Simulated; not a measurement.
**Geometry relaxation, with input and output: GeCl**

- system: GeCl, multiplicity 2
- method: wB97X-V/def2-SVP, UKS

Figures and captions count atoms from 1; the log counts them from 0 in places.

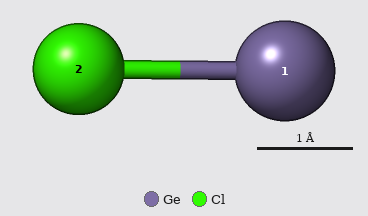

Figure 1. The starting structure (ball-and-stick view, seen on its broad side; atoms are numbered from 1 in the order of the input). Sticks mark near contacts.

## The input
```yaml
crystal:
  periodic: [false, false, false]
  atoms:
    - {symbol: Ge, position_ang: [-0.762800, 0.035600, -0.410300]}
    - {symbol: Cl, position_ang: [0.641600, -1.519100, 0.191000]}
basis:
  gaussian: {orbitals: def2-SVP}
magnetization: {spin_polarized: true, initial_magnetization: 1}
hamiltonian: {xc: {name: wB97X-V}}
relax: {}
```

Run as:
```bash
dft run run.yaml --threads 1 --pin off --max-ram 3480MiB --events-out events.jsonl --progress --plain --runs-dir runs
```

## Log
```
The last accepted step is kept in runs//last_step.txt (removed where the run ends without a failure and the disk answers)
Functional definition: wB97X-V
  name "wB97X-V"
  parameter omega = 0.3/bohr
  parameter cx = 0.167
  parameter cx1 = 0.603
  parameter cx2 = 1.194
  parameter css0 = 0.556
  parameter css1 = -0.257
  parameter cos0 = 1.219
  parameter cos1 = -1.850
  parameter b = 6.0
  parameter c = 0.01
  exchange = spin_sum(e_x_unif_sr(omega)*poly(b97_u_x, 1 - cx, cx1, cx2)) + cx*exact_x_sr(omega) + exact_x_lr(omega)
  correlation = spin_sum(e_c_pw_same_spin*poly(b97_u_same, css0, css1))
      + integral(e_c_pw_opposite_spin*poly(b97_u_opposite, cos0, cos1)) + vv10(b, c)
502 factors; integrals over basis functions are off by at most 4.4e-4 eV
133 factors; integrals over basis functions are off by at most 2.9e-6 eV
mean field evaluation 1: about -69021.8825 eV, gradient 1.0e1 eV
mean field evaluation 2: about -69022.1761 eV, gradient 9.4e0 eV
mean field evaluation 4: about -69022.5018 eV, gradient 4.0e-1 eV
mean field evaluation 8: about -69022.5071 eV, gradient 1.3e-2 eV
mean field evaluation 16: about -69022.5071 eV, gradient 8.4e-6 eV
mean field -69022.50709121 eV, -2536.5303504664 hartree, gradient 8.4e-6 eV, S^2 0.753153; 0 other end points of the search recorded, 0 dependent functions left out
the calculation of the forces begins
reference -69022.50709079 eV, -2536.5303504508 hartree; 25, 24 occupied and 25, 26 virtual orbitals, 502 factors
relax step   1: F+E_penalty+E_count = -69022.50709121 eV  Δ(F+E_penalty+E_count) = +0.000e0 eV  max|allowed force component| = 1.639e-2 eV/Å  Δτ_max = 0.0000 Å  (32 SCF iters, accepted)
these checks for a lower state are left out or cut short: starts, cluster_reference, orbital_swaps, neighbouring_geometries, increment
502 factors; integrals over basis functions are off by at most 4.4e-4 eV
133 factors; integrals over basis functions are off by at most 2.9e-6 eV
mean field -69022.50710796 eV, -2536.5303510819 hartree, gradient 2.7e-5 eV, S^2 0.753154; 0 other end points of the search recorded, 0 dependent functions left out
the calculation of the forces begins
reference -69022.50710754 eV, -2536.5303510664 hartree; 25, 24 occupied and 25, 26 virtual orbitals, 502 factors
relax step   2: F+E_penalty+E_count = -69022.50710796 eV  Δ(F+E_penalty+E_count) = -1.675e-5 eV  max|allowed force component| = 2.661e-3 eV/Å  Δτ_max = 0.0006 Å  (26 SCF iters, accepted)
502 factors; integrals over basis functions are off by at most 4.4e-4 eV
133 factors; integrals over basis functions are off by at most 2.9e-6 eV
mean field evaluation 32: about -69022.5071 eV, gradient 3.4e-2 eV
mean field -69022.50710796 eV, -2536.5303510819 hartree, gradient 2.7e-5 eV, S^2 0.753154; 1 other end points of the search recorded, 0 dependent functions left out
the calculation of the forces begins
reference -69022.50710754 eV, -2536.5303510664 hartree; 25, 24 occupied and 25, 26 virtual orbitals, 502 factors
Total energy: -69022.50710754 eV, -2536.5303510664 hartree
Atom 0 at    -0.762396     0.035153    -0.410127 Å, force     0.002404    -0.002661     0.001029 eV/Å
Atom 1 at     0.641196    -1.518653     0.190827 Å, force    -0.002404     0.002661    -0.001029 eV/Å
Dipole moment:    -0.225771     0.249933    -0.096665 e Å
```

## Trajectory as extended XYZ (Å, eV, eV/Å), 2 frames, from step=1 to step=2
```
2
Properties=species:S:1:pos:R:3:forces:R:3 step=1 energy=-69022.50709
Ge   -0.7628    0.0356   -0.4103    0.0148  -0.0164   0.0063
Cl    0.6416   -1.5191    0.1910   -0.0148   0.0164  -0.0063
2
Properties=species:S:1:pos:R:3:forces:R:3 step=2 energy=-69022.50711
Ge   -0.7624    0.0352   -0.4101    0.0024  -0.0027   0.0010
Cl    0.6412   -1.5187    0.1908   -0.0024   0.0027  -0.0010
```

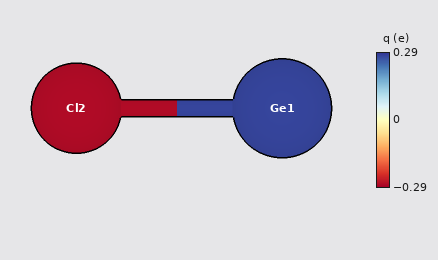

Figure 2. Mulliken charges, as the colour of each atom (ball-and-stick view, seen on its broad side; atoms are numbered from 1 in the order of the input). By element: Ge +0.28 and Cl −0.28 e.

## Summary

| quantity | value |
| --- | --- |
| outcome | converged |
| total energy | −2536.530351 hartree |
| basis functions | 50 |
| largest force | 0.004 eV/Å |
| ⟨S²⟩ | 0.753 |
| SCF solution under orbital rotations | stable |
| dipole moment | 1.68 D |
| hardware | 1 thread of Intel Xeon (Granite Rapids), 96 GiB of memory available, shared host |
| wall time | 8.1 s |
| peak memory | 0.2 GiB |
